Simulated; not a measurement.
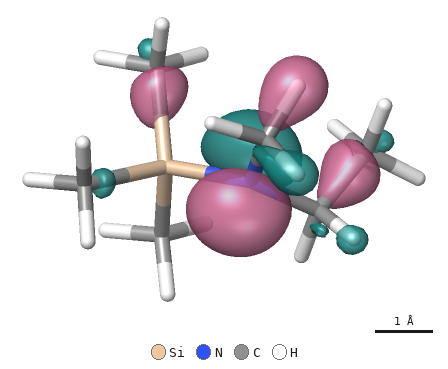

Figure. C6H17NSi (Si(NMeEt)Me3). The HOMO at ±0.15 Å⁻³ᐟ² (teal and pink are the two phases), seen from one side.

Geometry: PBE-D4/def2-SVP.

Level of theory: RKS PBE0-D4/def2-TZVP.

```yaml
atoms:
  - { symbol: Si, position_ang: [-0.1627, -0.2962, -0.9316] }
  - { symbol: N, position_ang: [-0.0835, -0.4514, 0.8272] }
  - { symbol: C, position_ang: [-1.3135, -0.5287, 1.5928] }
  - { symbol: C, position_ang: [1.0833, -0.0421, 1.5967] }
  - { symbol: C, position_ang: [1.1548, 1.4525, 1.9448] }
  - { symbol: H, position_ang: [-1.1965, -1.2105, 2.4686] }
  - { symbol: H, position_ang: [-1.6712, 0.4531, 1.9933] }
  - { symbol: H, position_ang: [-2.1357, -0.9395, 0.9718] }
  - { symbol: H, position_ang: [1.1087, -0.6373, 2.5412] }
  - { symbol: H, position_ang: [2.0008, -0.3287, 1.0403] }
  - { symbol: H, position_ang: [2.0411, 1.6751, 2.5749] }
  - { symbol: H, position_ang: [1.2263, 2.0728, 1.0271] }
  - { symbol: H, position_ang: [0.2568, 1.7862, 2.5044] }
  - { symbol: C, position_ang: [1.5970, -0.3861, -1.6143] }
  - { symbol: H, position_ang: [1.5647, -0.3737, -2.7234] }
  - { symbol: H, position_ang: [2.1093, -1.3189, -1.3017] }
  - { symbol: H, position_ang: [2.2178, 0.4748, -1.2924] }
  - { symbol: C, position_ang: [-0.9635, 1.3371, -1.4768] }
  - { symbol: H, position_ang: [-1.0636, 1.3955, -2.5812] }
  - { symbol: H, position_ang: [-0.3633, 2.2083, -1.1421] }
  - { symbol: H, position_ang: [-1.9797, 1.4454, -1.0433] }
  - { symbol: C, position_ang: [-1.1950, -1.7221, -1.6275] }
  - { symbol: H, position_ang: [-2.2527, -1.6786, -1.2955] }
  - { symbol: H, position_ang: [-0.7799, -2.7023, -1.3163] }
  - { symbol: H, position_ang: [-1.1999, -1.6848, -2.7369] }
```

> Describe this orbital and give its energy.

It lies mainly on N2 (about 50 %), C3 (about 10 %) and C4 (about 5 %). Its energy is −5.95 eV.

The PBE0-D4/def2-TZVP single point behind this (25 atoms in its input) took 19 s of wall time on 4 threads of Intel Xeon at 2.5 GHz. Launch command: `dft run in.yaml --threads 4 --pin off --events-out ev --progress --plain --max-ram 4787MiB`. The host was shared, so the time is rough. The program was a development build.
